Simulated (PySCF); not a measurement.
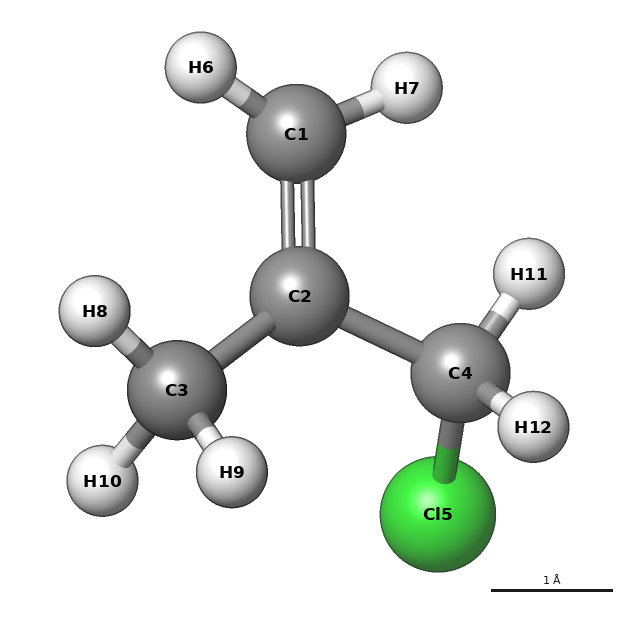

Orthographic view with a scale bar. Geometry: a frame of a GFN2-xTB molecular-dynamics simulation, not a minimum.

Write Cartesian coordinates in Å in the frame of the picture: x to the right, y up, z towards the viewer, origin at the mean of the atomic positions.

```xyz
12
C4H7Cl
C   -0.15   1.54  -0.26
C   -0.12   0.19  -0.05
C   -1.14  -0.59   0.77
C    1.22  -0.45  -0.48
Cl   1.03  -1.63  -1.72
H   -0.94   2.09   0.13
H    0.77   1.92  -0.71
H   -1.83   0.07   1.17
H   -0.69  -1.28   1.44
H   -1.76  -1.35   0.13
H    1.79   0.38  -0.80
H    1.82  -0.90   0.38
```

Time and hardware: the PBE0/pcSseg-1 NMR shielding run behind this (12 atoms in its input) took 26 s on one thread (processor not recorded).
